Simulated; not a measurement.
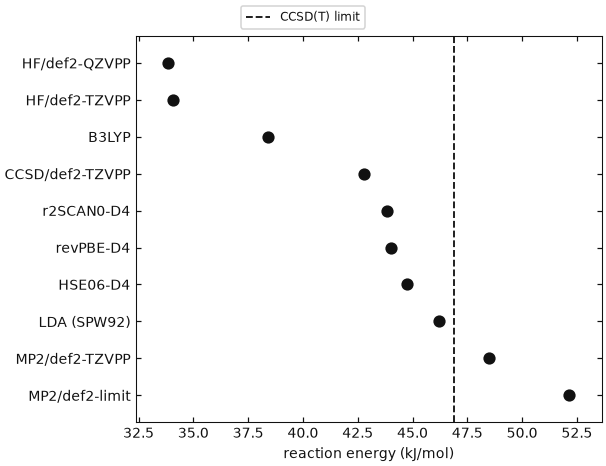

Electronic reaction energy of C₂H₆Ge (C[CH2][GeH]) [singlet] + GeH₃O₂Cl ([OH][GeH]([OH])[Cl]) → CH₅ClGeO₂ (C[O][GeH]([OH])[Cl]) + CH₄Ge ([CH3][GeH]) [singlet] (SMILES in brackets) at several levels (functionals in def2-TZVPP unless a basis is named), isolated molecules at PBE0-D4 triple-zeta geometries, minima by their frequencies, no zero-point or thermal terms. The line is frozen-core CCSD(T) at the basis limit (MP2 extrapolated from triple and quadruple zeta, plus CCSD(T) less MP2 in a smaller set). No dispersion term is added to B3LYP. The distance of CCSD/def2-TZVPP and MP2/def2-TZVPP to the limit includes basis error.

**What range do the values span, the line included?**

From 33.8 kJ/mol (HF/def2-QZVPP) to 52.2 kJ/mol (MP2/def2-limit).

**What do zero-point energy and temperature add?**

Zero-point change −1.6 kJ/mol; at 298.15 K and 1 bar the CCSD(T) limit plus thermal terms gives an enthalpy of reaction of 46.2 and a free energy of 45.0 kJ/mol (harmonic PBE0-D4 modes, ideal gas).

Note: no scalar relativity up to krypton; outer-core shells are correlated without core-valence functions, which makes the correlated values less sure; one conformer of each flexible molecule.
